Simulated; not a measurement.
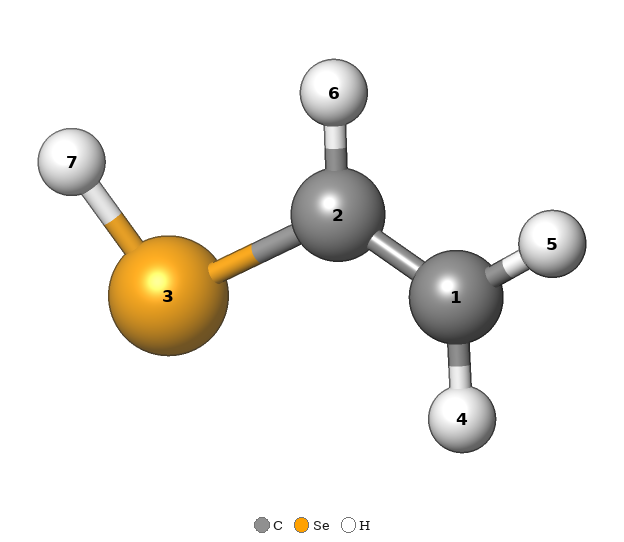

Numbered structure. Computed geometry: PBE0-D4/def2-TZVP optimisation. No frequency run is at hand to confirm it as a minimum.

List the bonds and their lengths.

```json
{"bond": "C1–C2", "length (Å)": "1.325"}
{"bond": "C1–H4", "length (Å)": "1.084"}
{"bond": "C1–H5", "length (Å)": "1.084"}
{"bond": "C2–Se3", "length (Å)": "1.896"}
{"bond": "C2–H6", "length (Å)": "1.084"}
{"bond": "Se3–H7", "length (Å)": "1.467"}
```

Run time: the PBE0-D4/def2-TZVP run behind this (7 atoms in its input) took 18 s of wall time on 2 threads of Arm Neoverse V1. The host was shared with other jobs. The program was a development build.
